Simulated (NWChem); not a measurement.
# C2H7GaOS (SMILES C[O][Ga]([CH3])[SH]): levels of theory compared

Aim: a comparison of 4 runs (HF/STO-3G, HF/3-21G, B3LYP/6-31G*) of C2H7GaOS. 

Program for the calculation: NWChem 7.3.0.

### Step 1. The system as given

C2H7GaOS has 12 atoms, charge 0, and is taken as a singlet. As SMILES, `C[O][Ga]([CH3])[SH]`. Geometry: relaxed at PBE0-D4/def2-TZVP. This is one conformer, not always the lowest.

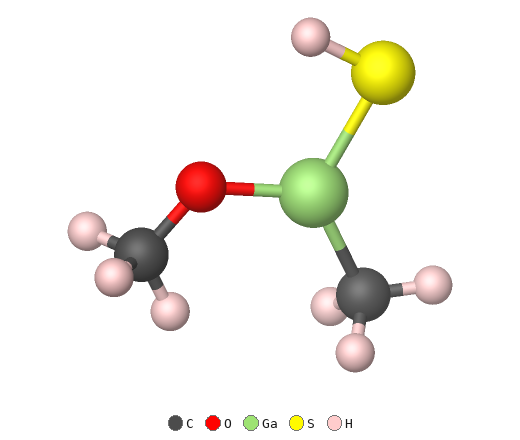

The structure, seen from a chosen angle (carbon dark grey, oxygen red, gallium green, sulfur yellow, hydrogen pink).

### Step 2. Energy and forces at HF/STO-3G (run 1)

File c2h7gaos.nw:

```
START c2h7gaos
TITLE "C2H7GaOS gradient"
memory 2200 mb
charge 0
GEOMETRY units angstroms noautosym nocenter noautoz
C    -1.813400   -0.049300   -0.776100
O    -1.256400   -0.055600    0.510700
Ga    0.503900   -0.004600    0.816400
C     1.819400    0.067800   -0.626400
S     0.934500   -0.033600    2.969000
H    -2.408200   -0.956400   -0.933600
H    -2.479000    0.813500   -0.893500
H    -1.063200   -0.001100   -1.577900
H     1.667700    0.964600   -1.230300
H     2.832100    0.082700   -0.223700
H     1.712500   -0.801000   -1.278700
H    -0.373000   -0.082200    3.278000
END
BASIS spherical bse
C library STO-3G
O library STO-3G
Ga library STO-3G
S library STO-3G
H library STO-3G
END
SCF
thresh 1e-08
maxiter 80
print low
END
TASK scf gradient
```

The run is started by

```console
nwchem c2h7gaos.nw > c2h7gaos.out
```

What it wrote:

```text
[...]
  functions       =    49
[...]
  wavefunction    = RHF
[...]
         Total SCF energy =  -2446.847911373561
      One-electron energy =  -4326.067109663240
      Two-electron energy =   1428.151781166706
 Nuclear repulsion energy =    451.067417122972
        Time for solution =      6.0s
[...]
                         RHF ENERGY GRADIENTS
    atom               coordinates                        gradient
                 x          y          z           x          y          z
   1 C      -3.426829  -0.093163  -1.466616   -0.004087  -0.000436   0.014657
   2 O      -2.374252  -0.105069   0.965083   -0.083599  -0.001997  -0.036891
   3 Ga      0.952233  -0.008693   1.542772    0.037800   0.000891   0.016213
   4 C       3.438167   0.128123  -1.183724    0.030011   0.001550  -0.031368
   5 S       1.765949  -0.063495   5.610596    0.024339   0.000095   0.034525
   6 H      -4.550838  -1.807334  -1.764248    0.001612  -0.000197   0.001912
   7 H      -4.684631   1.537292  -1.688470    0.001636   0.000201   0.001918
   8 H      -2.009157  -0.002079  -2.981799    0.005706   0.000210   0.000876
   9 H       3.151496   1.822830  -2.324930   -0.004134   0.007544  -0.002858
  10 H       5.351893   0.156280  -0.422732    0.005743  -0.000039   0.007367
  11 H       3.236156  -1.513671  -2.416393   -0.003774  -0.007523  -0.003230
[...]
```

It took 8.1 s on 1 thread of AMD EPYC 9R45 (Zen 5), shared host; peak memory 0.1 GiB.

### Step 3. Energy and gradient at HF/3-21G (run 2)

File c2h7gaos.xyz:

```xyz
12

C     -1.813400    -0.049300    -0.776100
O     -1.256400    -0.055600     0.510700
Ga     0.503900    -0.004600     0.816400
C      1.819400     0.067800    -0.626400
S      0.934500    -0.033600     2.969000
H     -2.408200    -0.956400    -0.933600
H     -2.479000     0.813500    -0.893500
H     -1.063200    -0.001100    -1.577900
H      1.667700     0.964600    -1.230300
H      2.832100     0.082700    -0.223700
H      1.712500    -0.801000    -1.278700
H     -0.373000    -0.082200     3.278000
```

File c2h7gaos.nw:

```
start c2h7gaos
memory stack 880 mb heap 220 mb global 1100 mb
geometry units angstroms noautosym nocenter noautoz
  load format xyz c2h7gaos.xyz
end
basis spherical bse
  C library 3-21G
  O library 3-21G
  Ga library 3-21G
  S library 3-21G
  H library 3-21G
end
scf
  thresh 1e-08
  maxiter 80
end
task scf gradient
```

The run is started by

```console
nwchem c2h7gaos.nw > c2h7gaos.out
```

What it wrote:

```text
[...]
  functions       =    76
[...]
  wavefunction    = RHF
[...]
         Total SCF energy =  -2463.314403844870
      One-electron energy =  -4330.211231598078
      Two-electron energy =   1415.829410630236
 Nuclear repulsion energy =    451.067417122972
        Time for solution =      4.7s
[...]
                         RHF ENERGY GRADIENTS
    atom               coordinates                        gradient
                 x          y          z           x          y          z
   1 C      -3.426829  -0.093163  -1.466616    0.021207   0.000269   0.022738
   2 O      -2.374252  -0.105069   0.965083   -0.043900  -0.001110  -0.016839
   3 Ga      0.952233  -0.008693   1.542772    0.028261   0.000443   0.024573
   4 C       3.438167   0.128123  -1.183724    0.000064  -0.000096   0.001140
   5 S       1.765949  -0.063495   5.610596   -0.005117   0.000233  -0.019855
   6 H      -4.550838  -1.807334  -1.764248   -0.003761  -0.006958   0.000342
   7 H      -4.684631   1.537292  -1.688470   -0.004295   0.006612   0.000659
   8 H      -2.009157  -0.002079  -2.981799    0.005098   0.000300  -0.004295
   9 H       3.151496   1.822830  -2.324930   -0.002597   0.004037  -0.001403
  10 H       5.351893   0.156280  -0.422732    0.003905   0.000020   0.003241
  11 H       3.236156  -1.513671  -2.416393   -0.002397  -0.004037  -0.001622
[...]
```

Wall time 6.9 s (1 thread of AMD EPYC 9R45 (Zen 5), shared host); peak memory 0.1 GiB.

### Step 4. Energy and gradient at B3LYP/6-31G(d) (spherical functions) (run 3)

File run.py:

```python
from ase import Atoms
from ase.calculators.nwchem import NWChem

mol = Atoms(['C', 'O', 'Ga', 'C', 'S', 'H', 'H', 'H', 'H', 'H', 'H', 'H'], positions=[
    [-1.813400, -0.049300, -0.776100],
    [-1.256400, -0.055600, 0.510700],
    [0.503900, -0.004600, 0.816400],
    [1.819400, 0.067800, -0.626400],
    [0.934500, -0.033600, 2.969000],
    [-2.408200, -0.956400, -0.933600],
    [-2.479000, 0.813500, -0.893500],
    [-1.063200, -0.001100, -1.577900],
    [1.667700, 0.964600, -1.230300],
    [2.832100, 0.082700, -0.223700],
    [1.712500, -0.801000, -1.278700],
    [-0.373000, -0.082200, 3.278000],
])

calc = NWChem(
    label='nw',
    theory='dft',
    memory='2200 mb',
    basis='6-31G*',
    basispar='spherical bse',
    dft={'xc': 'b3lyp', 'mult': '1', 'grid': 'fine', 'convergence': 'energy 1e-08', 'iterations': '100', 'mulliken': None},
)
mol.calc = calc

forces = mol.get_forces()
e = mol.get_potential_energy()
print(f"E = {e:.6f} eV")
print("forces (eV/A):")
for s, f in zip(mol.symbols, forces):
    print(f"{s:2s} {f[0]:10.5f} {f[1]:10.5f} {f[2]:10.5f}")
print("dipole (e A):", mol.get_dipole_moment().round(4))
```

The run is started by

```console
export ASE_NWCHEM_COMMAND="nwchem PREFIX.nwi > PREFIX.nwo"
python run.py
```

What it wrote:

```text
E = -67443.852019 eV
forces (eV/A):
C    -0.12454    0.00051   -0.30462
O    -0.30087   -0.01640    0.34633
Ga    0.24369    0.01100   -0.15468
C     0.14331    0.01054   -0.17602
S     0.22497    0.00051    0.33851
H    -0.06397   -0.08284   -0.01522
H    -0.07060    0.07929   -0.01193
H     0.06094    0.00427   -0.07194
H    -0.01471    0.09503   -0.04155
H     0.09575    0.00082    0.05507
H    -0.00962   -0.09498   -0.04793
H    -0.18430   -0.00766    0.08397
dipole (e A): [ 0.046   0.0114 -0.5017]
```

The calculator wrote nw.nwi:

```
title "nw"

permanent_dir nw

scratch_dir nw

start nw

geometry units angstrom nocenter noautosym noautoz
  C  -1.8133999999999999e+00 -4.9299999999999997e-02 -7.7610000000000001e-01
  O  -1.2564000000000000e+00 -5.5599999999999997e-02 5.1070000000000004e-01
  Ga 5.0390000000000001e-01 -4.5999999999999999e-03 8.1640000000000001e-01
  C  1.8193999999999999e+00 6.7799999999999999e-02 -6.2639999999999996e-01
  S  9.3450000000000000e-01 -3.3599999999999998e-02 2.9689999999999999e+00
  H  -2.4081999999999999e+00 -9.5640000000000003e-01 -9.3359999999999999e-01
  H  -2.4790000000000001e+00 8.1350000000000000e-01 -8.9349999999999996e-01
  H  -1.0631999999999999e+00 -1.1000000000000001e-03 -1.5779000000000001e+00
  H  1.6677000000000000e+00 9.6460000000000001e-01 -1.2302999999999999e+00
  H  2.8321000000000001e+00 8.2699999999999996e-02 -2.2370000000000001e-01
  H  1.7124999999999999e+00 -8.0100000000000005e-01 -1.2786999999999999e+00
  H  -3.7300000000000000e-01 -8.2199999999999995e-02 3.2780000000000000e+00
end

memory 2200 mb

basis spherical bse noprint
   * library 6-31G*
end

dft
  xc b3lyp
  mult 1
  grid fine
  convergence energy 1e-08
  iterations 100
  mulliken
end

task dft gradient
```

nw.nwo:

```text
Northwest Computational Chemistry Package (NWChem) 7.3.0
             --------------------------------------------------------

           Job information
           ---------------

    nwchem branch   = 7.3.0
    use scalapack   = T
    input           = nw.nwi
    prefix          = nw.
    data base       = nw/nw.db
    status          = startup
    nproc           =        1

           Memory information
           ------------------

    heap     =     72089596 doubles =      550.0 Mbytes
    stack    =     72089601 doubles =      550.0 Mbytes
    global   =    144179200 doubles =     1100.0 Mbytes (distinct from heap & stack)
    total    =    288358397 doubles =     2200.0 Mbytes
    verify   = yes
    hardfail = no

[... 114 lines left out ...]
  convergence criterion.
[... 42 lines left out ...]
          Spatial weights used:  Erf1
[... 31 lines left out ...]
 Total energy =   -2476.030842
[... 51 lines left out ...]
         Total DFT energy =    -2478.515866807981
[... 3 lines left out ...]
 Nuclear repulsion energy =      451.067417122972
[... 812 lines left out ...]
          Convergence on gradient requested:  5.00D-04
[... 29 lines left out ...]
          total energy or number of iterations.
[... 26 lines left out ...]
                         DFT ENERGY GRADIENTS

    atom               coordinates                        gradient
                 x          y          z           x          y          z
   1 C      -3.426829  -0.093163  -1.466616    0.002422  -0.000010   0.005924
   2 O      -2.374252  -0.105069   0.965083    0.005851   0.000319  -0.006735
   3 Ga      0.952233  -0.008693   1.542772   -0.004739  -0.000214   0.003008
[... 8 lines of this table left out ...]
  12 H      -0.704868  -0.155335   6.194522    0.003584   0.000149  -0.001633

                 ----------------------------------------
                 |  Time  |  1-e(secs)   |  2-e(secs)   |
                 ----------------------------------------
                 |  CPU   |       0.01   |       9.30   |
                 ----------------------------------------
                 |  WALL  |       0.01   |       9.30   |
                 ----------------------------------------

 Task  times  cpu:       33.0s     wall:       33.0s
 Total times  cpu:       33.0s     wall:       33.0s
```

Run time: 34 s. Hardware: 1 thread of AMD EPYC 9R45 (Zen 5), shared host; peak memory 0.13 GiB.

### Step 5. Energy and gradient at B3LYP/6-31G(d) (Cartesian functions) (run 4)

File sp.nw:

```
START sp
TITLE "C2H7GaOS"
memory total 2200 mb
charge 0
GEOMETRY noautosym nocenter noautoz
   C    -1.813400   -0.049300   -0.776100
   O    -1.256400   -0.055600    0.510700
   Ga    0.503900   -0.004600    0.816400
   C     1.819400    0.067800   -0.626400
   S     0.934500   -0.033600    2.969000
   H    -2.408200   -0.956400   -0.933600
   H    -2.479000    0.813500   -0.893500
   H    -1.063200   -0.001100   -1.577900
   H     1.667700    0.964600   -1.230300
   H     2.832100    0.082700   -0.223700
   H     1.712500   -0.801000   -1.278700
   H    -0.373000   -0.082200    3.278000
END
BASIS cartesian
   * library 6-31G*
END
DFT
   xc b3lyp
   grid fine
   convergence energy 1e-08
   maxiter 100
   mulliken
END
TASK dft gradient
```

The run is started by

```console
nwchem sp.nw > sp.out
```

What it wrote:

```text
[...]
          Wavefunction type:  closed shell.
          No. of atoms     :    12
          No. of electrons :    74
[...]
          Charge           :     0
          Spin multiplicity:     1
[...]
          AO basis - number of functions:   113
[...]
              XC Information
              --------------
                         B3LYP Method XC Potential
                     Hartree-Fock (Exact) Exchange  0.200
                        Slater Exchange Functional  0.800 local
                    Becke 1988 Exchange Functional  0.720 non-local
              Lee-Yang-Parr Correlation Functional  0.810
                  VWN I RPA Correlation Functional  0.190 local
[...]
 d= 0,ls=0.0,diis     1  -2478.4275552543 -2.93D+03  1.52D-02  1.41D+00     3.1
[...]
 d= 0,ls=0.0,diis    10  -2478.5265773767 -8.79D-09  8.63D-07  2.43D-08    23.1
         Total DFT energy =    -2478.526577376717
      One electron energy =    -4343.316032805734
           Coulomb energy =     1536.609959010192
    Exchange-Corr. energy =     -122.887920704147
 Nuclear repulsion energy =      451.067417122972
[...]
  wavefunction    = closed shell
                         DFT ENERGY GRADIENTS
    atom               coordinates                        gradient
                 x          y          z           x          y          z
   1 C      -3.426829  -0.093163  -1.466616    0.002800  -0.000000   0.006136
   2 O      -2.374252  -0.105069   0.965083    0.004217   0.000272  -0.007115
   3 Ga      0.952233  -0.008693   1.542772   -0.003895  -0.000190   0.003147
   4 C       3.438167   0.128123  -1.183724   -0.002102  -0.000166   0.002594
   5 S       1.765949  -0.063495   5.610596   -0.004290  -0.000015  -0.006181
   6 H      -4.550838  -1.807334  -1.764248    0.001248   0.001578   0.000344
   7 H      -4.684631   1.537292  -1.688470    0.001373  -0.001511   0.000280
   8 H      -2.009157  -0.002079  -2.981799   -0.001155  -0.000083   0.001468
   9 H       3.151496   1.822830  -2.324930    0.000135  -0.001801   0.000909
  10 H       5.351893   0.156280  -0.422732   -0.001918  -0.000022  -0.000890
  11 H       3.236156  -1.513671  -2.416393    0.000039   0.001788   0.001030
[...]
```

Run time: 35 s. Hardware: 1 thread of AMD EPYC 9R45 (Zen 5), shared host; peak memory 0.14 GiB.

### Step 6. Overview of the runs

```tsv
run	level	iteration cap	module	energy (Eh)	largest force (eV/Å)	wall time
1	HF/STO-3G	80	scf	-2446.847911	4.700	8.1 s
2	HF/3-21G	80	scf	-2463.314404	2.418	6.9 s
3	B3LYP/6-31G* (spherical functions)	100	dft	-2478.515867	0.459	34 s
4	B3LYP/6-31G* (Cartesian functions)	100	dft	-2478.526577	0.426	35 s
```

### Step 7. Summary of results

```
                       quantity           value
            run 4: total energy  -2478.52658 Eh
           run 4: dipole moment          2.42 D
             run 4: HOMO energy        -6.93 eV
             run 4: LUMO energy        -0.49 eV
           run 4: HOMO–LUMO gap         6.43 eV
run 4: largest force on an atom      0.426 eV/Å
```

**Reading.** Over runs 2, 3, 4 the dipole moment (its size) runs from 2.42 D (B3LYP/6-31G*) to 3.61 D (HF/3-21G). The two ends differ in method and basis. Over runs 2, 3, 4 the HOMO–LUMO gap runs from 6.43 eV (B3LYP/6-31G*) to 12.69 eV (HF/3-21G). In run 1 the basis is minimal, so the values are rough. All runs together took 83 s, the longest 35 s.
